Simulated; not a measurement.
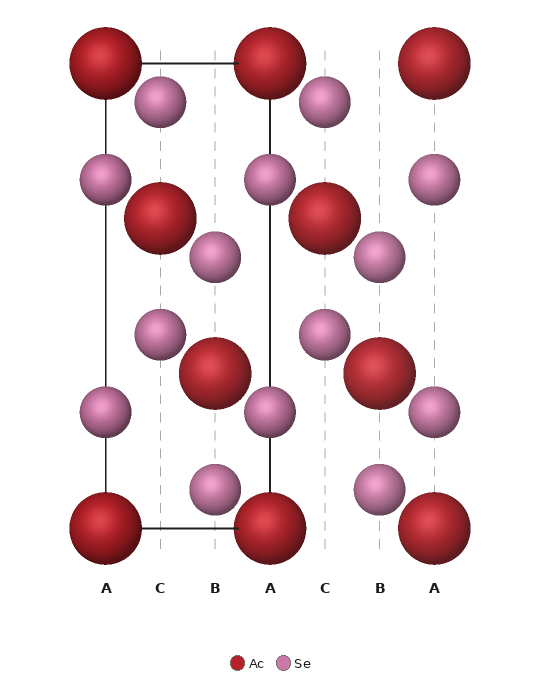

Projection along an edge of the hexagonal mesh, stacking direction [111] upwards. The dashed lines mark the three columns A (0, 0), B (1/3, 2/3) and C (2/3, 1/3). The box is the hexagonal cell of the face-centred cubic lattice. The sequence starts with the first layer at or above the cell's origin.

AcSe₂: coordinates from a relaxation with DFT PBE, scalar-relativistic, plane waves, PAW; the starting structure was generated, so it need not be a known form of this composition.

### List the layers of one repeat.

Ac(A) – Se(B) – Se(A) – Ac(B) – Se(C) – Se(B) – Ac(C) – Se(A) – Se(C) (nine layers in 12.75 Å).

The PBE elastic-constant run behind this (3 atoms in its input) took 2.3 min of wall time on 2 threads (processor not recorded). The program was a development build.
